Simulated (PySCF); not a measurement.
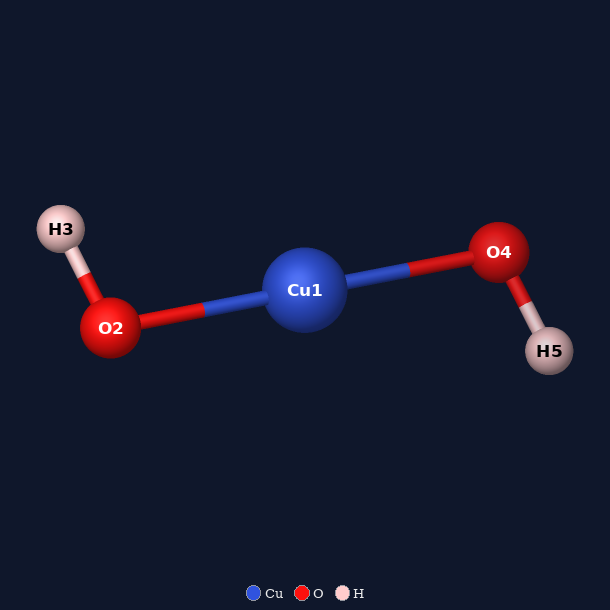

Atoms carry their numbers in the input. Charge −1, singlet. The geometry was computed by an optimisation with PBE0-D3(BJ)/def2-SVP. No frequency run is at hand to confirm it as a minimum.

Which atoms are bonded, and how long are the bonds?

```
  bond  length (Å)
Cu1–O2       1.830
Cu1–O4       1.830
 O2–H3       0.965
 O4–H5       0.965
```

Cost: the PBE0-D3(BJ)/def2-SVP geometry optimisation behind this (5 atoms in its input) needed 7.6 s of wall time on one thread (processor not recorded).
